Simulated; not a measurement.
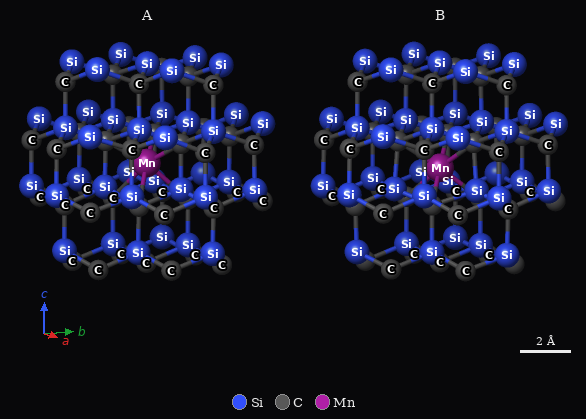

Two geometries of a defect cell of composition Si₉₆C₉₆Mn (cell charge +1), drawn at one scale. One is the start of a relaxation, the other its converged end. A ball-and-stick model of the atoms within 5.8 Å of the atom that moves most (axes of the cell of the calculation (origin shifted)), seen slightly off an axis.

All numbers below come from an electronic-structure code, DFT, PBEsol, PAW, plane waves. Set-up: plane-wave cutoff 420 eV; k-point mesh 1 × 1 × 1; mesh shifted by (0.25, 0.25, 0.25); no spin polarisation; atoms relaxed in a fixed cell; force threshold 0.03 eV/Å; at most 80 steps.

> Which of the two is the end point?

Structure B is the relaxed one. Over 5 geometry steps the energy falls by 4.451 eV per cell of the calculation. The largest force component goes from 5.1 to 0.013 eV/Å. The largest move is that of the Mn atom, 0.20 Å along −c. By element the largest moves are Mn 0.20 Å, Si 0.18 Å, C 0.10 Å. The cell stays as it was. Some distances before and after: Si–Si 3.093 → 3.400 Å, C–Mn 2.394 → 2.204 Å, Mn–Si 2.400 → 2.556 Å, C–Mn 2.359 → 2.204 Å. Bond angles that change, for instance: Si–C–Si 108.6° → 121.5°, Si–C–Si 110.0° → 121.5°, Si–C–Si 110.4° → 121.5°.

Limits of the set-up: an element that often carries a moment was run without spin polarisation; the cell is charged, on a uniform background, and energies carry no finite-size correction.

Timing: the PBEsol relaxation behind this (193 atoms in its input) took 18 s on one NVIDIA GB300 GPU, with 8 threads of Arm Neoverse V2. Launch command: `dft run in.yaml --threads 8 --pin off --max-ram 118750MiB --runs-dir r --events-out ev --progress --plain --backend cuda --devices 0,`. The host was shared, and the program was a development build.
